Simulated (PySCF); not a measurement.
```xyz
22

C     3.0535    0.4590    0.0382
C     2.0384   -0.3089    0.3895
C     0.7275    0.2021    0.8934
C    -0.4480    0.0359   -0.1066
C    -0.6116   -1.4453   -0.4695
C    -0.1208    0.8177   -1.3872
B    -1.7552    0.6685    0.5843
N    -2.8476   -0.1052    0.9090
H     3.9855    0.0513   -0.3172
H     2.9968    1.5340    0.0944
H     2.1354   -1.3849    0.3247
H     0.4716   -0.3324    1.8128
H     0.8237    1.2619    1.1352
H     0.2514   -1.8099   -1.0232
H    -1.4893   -1.5856   -1.0986
H    -0.7234   -2.0549    0.4260
H     0.0142    1.8736   -1.1654
H    -0.9328    0.7228   -2.1058
H     0.7935    0.4446   -1.8466
H    -1.7911    1.8138    0.8368
H    -2.9021   -1.0945    0.7309
H    -3.6800    0.2561    1.3441
```

Geometry: GFN2-xTB.

Method: PBE0/pcSseg-1, SCF density, gas phase, non-relativistic (PySCF).

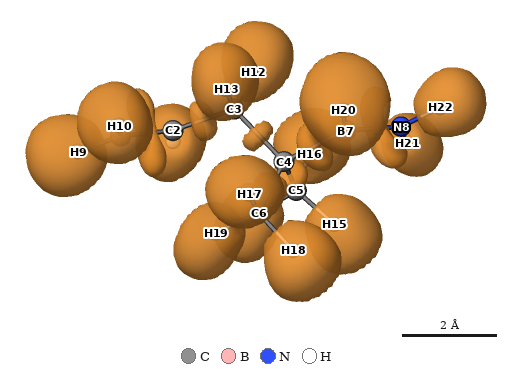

C6H14BN (SMILES C=CCC(C)(C)BN). Isosurface of the electron localisation function at 0.85 (orange), seen from one side. Core shells and regions of very low density are left out.

Question: Describe the localisation domains.

Answer: The ELF exceeds this value in one region between bonded B–C atoms (shared pairs), one region between bonded B–N atoms (shared pairs), five regions between bonded C–C atoms (shared pairs) and 14 regions around hydrogen nuclei.

Values along some short contacts:
C–C (1.32 Å): the ELF peaks at about 0.90 between the atoms; a multiple bond. B–N (1.38 Å): the ELF peaks at about 0.95 between the atoms, as expected for a short, strongly polar bond.

Cost: the PBE0/pcSseg-1 NMR shielding run behind this (22 atoms in its input) needed 85 s of wall time on one thread of Arm Neoverse N1, with a peak memory of 0.94 GiB. The host was shared, so the time is rough.
